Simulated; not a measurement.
# Sc/GaN/Zr: the effect of an inserted layer, part 4 of 6

Aim: how does a layer inserted at one face change the conductance of Sc/GaN/Zr? The lower electrode is Sc hcp(0001), the upper one Zr hcp(0001); the barrier is GaN zinc blende(111) (whole bilayers). In the first transport cell, after relaxation, the nearest pair of electrode and barrier is Sc–N at 2.04 Å, along the normal, at the lower face and Zr–Ga at 3.14 Å, at a slant, at the upper one. Added layers are forced onto the same net, whatever their own spacing. All share a net of side 3.32 Å, which strains the lower electrode by +0.0 %, the upper one by +2.8 % and the barrier by +3.2 %, against typed lattice constants near PBE's. The first steps treat the bulk electrodes alone.

PBE DFT, plane waves, PAW files (the session's first sound run).

So far, transmission at the Fermi level (a spin, zone mean): step 5 (the open system: T(E), inserted clean, atomic planes in the barrier 6) 0.00104; step 6 (conductance on a fine mesh, inserted clean, atomic planes in the barrier 6) 7.5e-4. Also channels of the lower lead: step 5 1.42; step 6 1.43.

### Step 7. Relaxing the interfaces, 15 atoms, inserted 1 monolayer of Ti at the left face

This step: PBE DFT, plane waves, PAW files.

System of this step: Sc/1 monolayer of Ti/GaN/Zr. The cell holds 15 atoms: 4 Sc, 1 Ti, 3 N, 3 Ga and 4 Zr. Cell: a = 3.320 Å, b = 3.320 Å, c = 44.563 Å, α = 90.0°, β = 90.0°, γ = 120.0°. Vacuum lies along c.

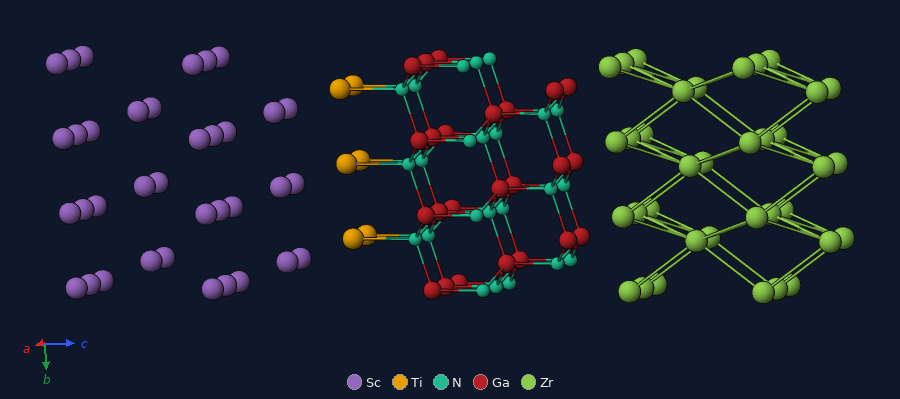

The cell of this step (scandium purple, titanium orange, nitrogen teal, gallium red, zirconium green). Bonds to atoms that aren't drawn are left out. 2×3×1 cells are drawn. Some periodic images of atoms are drawn too.

The new interface needs a relaxation of its own, since bond lengths at the faces set the dipole and the overlap. A short slab in vacuum serves: only the barrier and the layers next to it are taken over, and later cells can add or drop layers in the barrier's middle. The dipole correction removes the field that unlike faces would set up across the vacuum.

File input.yaml:

```yaml
crystal:
  lattice:
    - [3.32, 0.0, 0.0]
    - [-1.66, 2.8752043406, 0.0]
    - [0.0, 0.0, 44.56349349]
  atoms:
    - { symbol: Sc, position: [0.0, 0.0, 0.1795191394] }
    - { symbol: Sc, position: [0.33333333, 0.66666667, 0.2374140619] }
    - { symbol: Sc, position: [0.0, 0.0, 0.2953089843] }
    - { symbol: Sc, position: [0.33333333, 0.66666667, 0.3532039068] }
    - { symbol: Ti, position: [0.66666667, 0.33333333, 0.4148559202] }
    - { symbol: "N", position: [0.66666667, 0.33333333, 0.4678140664] }
    - { symbol: Ga, position: [0.0, 0.0, 0.4822219711] }
    - { symbol: "N", position: [0.0, 0.0, 0.5254456854] }
    - { symbol: Ga, position: [0.33333333, 0.66666667, 0.5398535901] }
    - { symbol: "N", position: [0.33333333, 0.66666667, 0.5830773044] }
    - { symbol: Ga, position: [0.66666667, 0.33333333, 0.5974852091] }
    - { symbol: Zr, position: [0.0, 0.0, 0.6498537196] }
    - { symbol: Zr, position: [0.66666667, 0.33333333, 0.7067294333] }
    - { symbol: Zr, position: [0.0, 0.0, 0.7636051469] }
    - { symbol: Zr, position: [0.66666667, 0.33333333, 0.8204808606] }
kpoints:
  mp_grid: { grid: [8, 8, 1] }
scf:
  occupations: { method: fermi_dirac, width: 0.1 }
  max_iter: 150
hamiltonian:
  xc: pbe
efield:
  axis: 3
  dipole_correction: true
relax:
  f_tol: 0.04
  max_steps: 60
output:
  forces: true
```

Run with:

```sh
> dft run input.yaml --threads 4 --pin off --max-ram 12288MiB --backend cpu --events-out ev --progress --plain --runs-dir out
```

Numbers of over 12 decimals in the logs are rounded to 6 here.

The log of the run:

```text
[...]
Crystal: 15 atoms, lattice volume = 425.389 Å³
Basis set: ecut = 420 eV, 8465 PW (Γ), exchange–correlation on 48×48×600 points (8 copies of the dense FFT grid, shifted against one another)
Bands: 95, of which v1, the nominal top of the filled ones, is band 79 counted from 1 (78 counted from 0)
Symmetry: 6 space group operations
[...]
k-points: 10 of 64 (time reversal used)
[...]
SCF iter   1: F=—  HF=-40278.611461 eV  |F-HF|=—  |Δ(HF+E_count)|=         —  Δρ=8.39e-3  dr2=6.25e1  ethr=1.77e-3  p=-0.033 e·Å  D=-1.39e-2 V/Å  ΔV_dip=0.62 eV  dr2_dipole=7.40e1  V_vac-E_F(+/−)=4.09/3.47 eV  ⟨swp⟩=8.5  Hψ=4368  notcnv=0
[...]
SCF iter   6: F=-40278.464497 eV  HF=-40278.464531 eV  |F-HF|=3.46e-5  |Δ(HF+E_count)|=   3.21e-5  Δρ=4.73e-5  dr2=3.79e-5  ethr=2.53e-8  p=-0.027 e·Å  D=-1.14e-2 V/Å  ΔV_dip=0.51 eV  dr2_dipole=5.88e-7  V_vac-E_F(+/−)=4.11/3.60 eV  ⟨swp⟩=4.0  Hψ=3771  notcnv=0
[...]
SCF 1 converged in 6 iterations: F = -40278.464497 eV  dr2 = 3.79e-5
[...]
relax step   1: F+E_penalty+E_count = -40278.46449665 eV  Δ(F+E_penalty+E_count) = +0.000e0 eV  max|allowed force component| = 1.800e0 eV/Å  Δτ_max = 0.0000 Å  (6 SCF iters, dr2 threshold 4.00e-5 eV, accepted)
[...]
SCF iter   1: F=—  HF=-40279.610889 eV  |F-HF|=—  |Δ(HF+E_count)|=         —  Δρ=1.59e-2  dr2=1.49e1  ethr=3.10e-3  p=-0.027 e·Å  D=-1.14e-2 V/Å  ΔV_dip=0.51 eV  dr2_dipole=7.12e0  V_vac-E_F(+/−)=4.09/3.58 eV  ⟨swp⟩=5.4  Hψ=2410  notcnv=0
[...]
SCF iter   7: F=-40279.283475 eV  HF=-40279.283492 eV  |F-HF|=1.70e-5  |Δ(HF+E_count)|=   9.73e-6  Δρ=5.19e-5  dr2=2.67e-5  ethr=5.83e-8  p=-0.026 e·Å  D=-1.10e-2 V/Å  ΔV_dip=0.49 eV  dr2_dipole=9.56e-7  V_vac-E_F(+/−)=4.08/3.59 eV  ⟨swp⟩=4.9  Hψ=3044  notcnv=0
[...]
SCF 2 converged in 7 iterations: F = -40279.283475 eV  dr2 = 2.67e-5
relax step   2: F+E_penalty+E_count = -40279.28347530 eV  Δ(F+E_penalty+E_count) = -8.190e-1 eV  max|allowed force component| = 1.102e0 eV/Å  Δτ_max = 0.1949 Å  (7 SCF iters, dr2 threshold 1.00e-4 eV, accepted)
SCF iter   1: F=—  HF=-40279.664017 eV  |F-HF|=—  |Δ(HF+E_count)|=         —  Δρ=1.52e-2  dr2=8.85e0  ethr=3.10e-3  p=-0.026 e·Å  D=-1.10e-2 V/Å  ΔV_dip=0.49 eV  dr2_dipole=3.86e0  V_vac-E_F(+/−)=4.06/3.57 eV  ⟨swp⟩=5.2  Hψ=2476  notcnv=0
[...]
SCF iter   7: F=-40279.437250 eV  HF=-40279.437281 eV  |F-HF|=3.05e-5  |Δ(HF+E_count)|=   1.07e-5  Δρ=4.24e-5  dr2=3.84e-5  ethr=4.81e-8  p=-0.026 e·Å  D=-1.13e-2 V/Å  ΔV_dip=0.50 eV  dr2_dipole=2.88e-7  V_vac-E_F(+/−)=4.08/3.57 eV  ⟨swp⟩=3.5  Hψ=3458  notcnv=0
[...]
SCF 3 converged in 7 iterations: F = -40279.437250 eV  dr2 = 3.84e-5
relax step   3: F+E_penalty+E_count = -40279.43724997 eV  Δ(F+E_penalty+E_count) = -1.538e-1 eV  max|allowed force component| = 1.432e0 eV/Å  Δτ_max = 0.1948 Å  (7 SCF iters, dr2 threshold 7.60e-5 eV, accepted)
[...]
relax step   4: F+E_penalty+E_count = -40279.55497275 eV  Δ(F+E_penalty+E_count) = -1.177e-1 eV  max|allowed force component| = 2.017e-1 eV/Å  Δτ_max = 0.1956 Å  (7 SCF iters, dr2 threshold 1.00e-4 eV, accepted)
[...]
relax step   5: F+E_penalty+E_count = -40279.56822565 eV  Δ(F+E_penalty+E_count) = -1.325e-2 eV  max|allowed force component| = 8.542e-2 eV/Å  Δτ_max = 0.1611 Å  (9 SCF iters, dr2 threshold 2.54e-6 eV, accepted)
[...]
relax step   6: F+E_penalty+E_count = -40279.56903350 eV  Δ(F+E_penalty+E_count) = -8.078e-4 eV  max|allowed force component| = 4.105e-2 eV/Å  Δτ_max = 0.0139 Å  (8 SCF iters, accepted)
SCF iter   1: F=—  HF=-40279.569489 eV  |F-HF|=—  |Δ(HF+E_count)|=         —  Δρ=2.95e-4  dr2=4.35e-3  ethr=3.76e-5  p=-0.026 e·Å  D=-1.12e-2 V/Å  ΔV_dip=0.50 eV  dr2_dipole=1.59e-4  V_vac-E_F(+/−)=4.08/3.58 eV  ⟨swp⟩=1.7  Hψ=1205  notcnv=0
[...]
SCF iter   6: F=-40279.569067 eV  HF=-40279.569067 eV  |F-HF|=3.47e-8  |Δ(HF+E_count)|=   4.25e-8  Δρ=2.81e-6  dr2=8.64e-8  ethr=6.33e-11  p=-0.026 e·Å  D=-1.12e-2 V/Å  ΔV_dip=0.50 eV  dr2_dipole=2.10e-10  V_vac-E_F(+/−)=4.08/3.58 eV  ⟨swp⟩=5.3  Hψ=3378  notcnv=0
[...]
SCF 7 converged in 6 iterations: F = -40279.569067 eV  dr2 = 8.64e-8
relax step   7: F+E_penalty+E_count = -40279.56906713 eV  Δ(F+E_penalty+E_count) = -3.363e-5 eV  max|allowed force component| = 3.605e-2 eV/Å  Δτ_max = 0.0037 Å  (6 SCF iters, accepted)
SCF converged after 6 iterations
Free energy (F): -40279.569067 eV
[...]
Internal energy: -40279.061879 eV  (E = F + TS)
E sigma→0 (E₀):  -40279.315473 eV
Entropy (-TS):   -0.507188 eV (-33.813 meV/atom)
Fermi energy:    6.355419 eV
Dipole field:    D = -0.011171 V/Å  (p = -0.026261 e·Å, saw-weighted, corrected)
Work function:   Φ+ = 4.0802 eV   Φ− = 3.5826 eV
[...]
--- Forces (eV/Å), atoms counted from 1 ---
  atom   1  Sc     0.00000000     0.00000000    -0.00043398
  atom   2  Sc     0.00000000    -0.00000000    -0.00038628
  atom   3  Sc     0.00000000     0.00000000     0.00048502
  atom   4  Sc    -0.00000000    -0.00000000    -0.00159245
  atom   5  Ti     0.00000000    -0.00000000     0.00701068
  atom   6  N      0.00000000     0.00000000     0.00069678
  atom   7  Ga     0.00000000    -0.00000000    -0.00946572
  atom   8  N      0.00000000     0.00000000     0.02994658
  atom   9  Ga     0.00000000    -0.00000000    -0.03605915
  atom  10  N      0.00000000    -0.00000000     0.02068585
  atom  11  Ga     0.00000000    -0.00000000    -0.01510764
  atom  12  Zr    -0.00000000    -0.00000000     0.00324422
  atom  13  Zr     0.00000000     0.00000000     0.00052662
  atom  14  Zr     0.00000000    -0.00000000    -0.00037308
  atom  15  Zr     0.00000000     0.00000000     0.00070865
  max |Σ_I F_I| component: 1.14e-4 eV/Å
--- Relaxed structure (7 steps of the walk, 7 accepted, 0 SCFs on fresh bases) ---
  F+E_penalty+E_count = -40279.56906713 eV   max|allowed force component| = 3.605e-2 eV/Å
  atoms:
    - { symbol: Sc, position: [-1.4333026317225023e-17, -2.619889032361383e-17, 0.189760] }
    - { symbol: Sc, position: [0.333333, 0.666667, 0.245939] }
[...]
- { symbol: Sc, position: [0.333333, 0.666667, 0.364300] }
    - { symbol: Ti, position: [0.666667, 0.333333, 0.418059] }
    - { symbol: N, position: [0.666667, 0.333333, 0.461101] }
    - { symbol: Ga, position: [-1.9293977322139458e-17, -3.6120792333442695e-17, 0.475165] }
    - { symbol: N, position: [-1.9244121970525068e-17, -3.602108163021392e-17, 0.518563] }
    - { symbol: Ga, position: [0.333333, 0.666667, 0.533670] }
    - { symbol: N, position: [0.333333, 0.666667, 0.577137] }
    - { symbol: Ga, position: [0.666667, 0.333333, 0.593961] }
    - { symbol: Zr, position: [-1.7348774495326044e-17, -3.223038667981587e-17, 0.649580] }
    - { symbol: Zr, position: [0.666667, 0.333333, 0.704716] }
    - { symbol: Zr, position: [-1.72066433275283e-17, -3.194612434422038e-17, 0.763827] }
    - { symbol: Zr, position: [0.666667, 0.333333, 0.817212] }
```

It took 64 s on 4 threads of Arm Neoverse V2, shared host; peak memory 1.2 GiB; 4.2 min of CPU time.

Relaxation path:

```csv
step,energy less that of the first step (eV),largest force component (eV/Å)
1,0.0000,1.8002
2,-0.8190,1.1024
3,-0.9728,1.4324
4,-1.0905,0.2017
5,-1.1037,0.0854
6,-1.1045,0.0410
7,-1.1046,0.0361
```

Forces are held to the 6 operations that the run works with; a distortion that breaks them can't arise in this run.

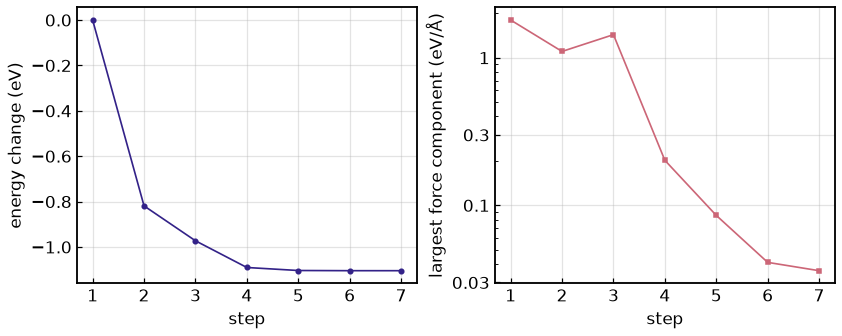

Energy and largest force along the relaxation.

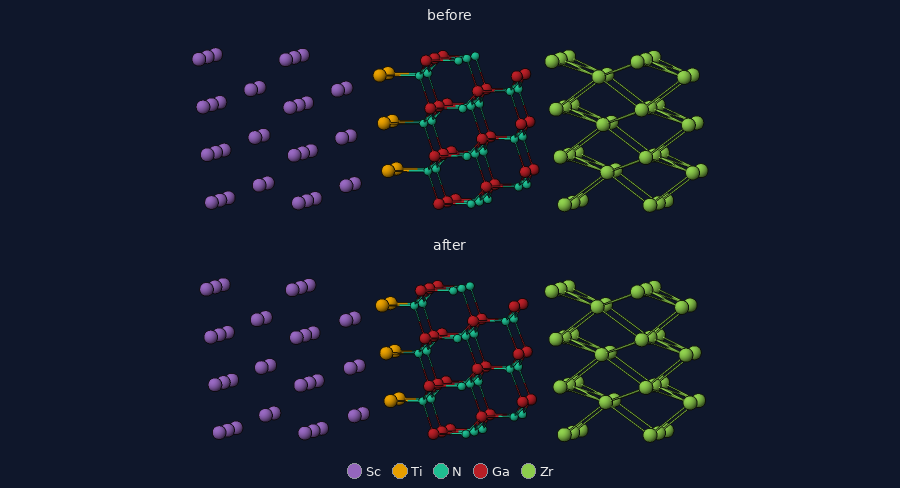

Before and after, at one scale. Bonds to atoms that aren't drawn are left out.

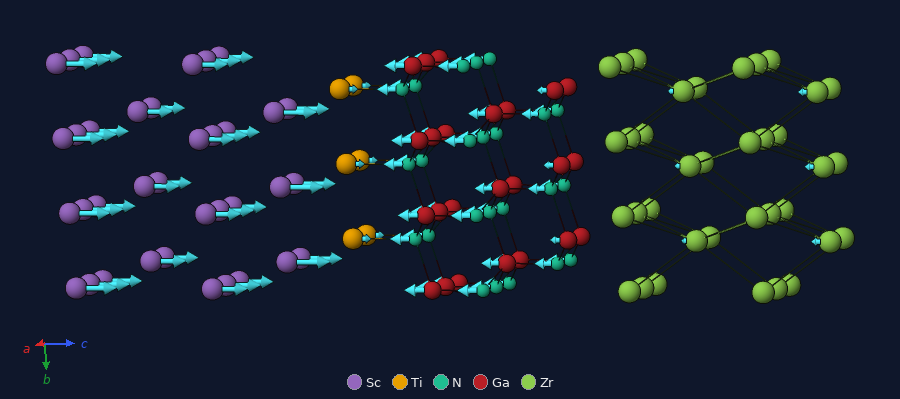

Displacements in the relaxation, exaggerated; the longest in the cell stands for 0.49 Å. Bonds to atoms that aren't drawn are left out. 2×3×1 cells are drawn. Some periodic images of atoms are drawn too.

The atoms that moved most (Å):

```csv
atom,dx,dy,dz,length
Sc4,0.000,0.000,0.494,0.494
Sc1,0.000,0.000,0.456,0.456
Sc3,0.000,0.000,0.382,0.382
Sc2,0.000,0.000,0.380,0.380
Ga7,0.000,0.000,-0.314,0.314
N8,0.000,0.000,-0.307,0.307
N6,0.000,0.000,-0.299,0.299
Ga9,0.000,0.000,-0.276,0.276
```

This step gave:

```
free energy  : -40279.5691 eV
Fermi energy : 6.355 eV
```

The largest force component on a free atom ends at 0.036 eV/Å. At one or more of this run's solves the program warned of density in the dipole ramp over its bound, where dipole, forces and levels can be off.

(Continued in part 5 of 6.)

[Logs are printed without paths, hosts, clocks, repeated set-up lines and the standing remarks that a program may print on its own settings, such as how far it seeks lower states.]

[Hosts, paths, dates, database ids (printed as entryN), source tags and the programs' standing remarks are cut or masked in the printed files.]
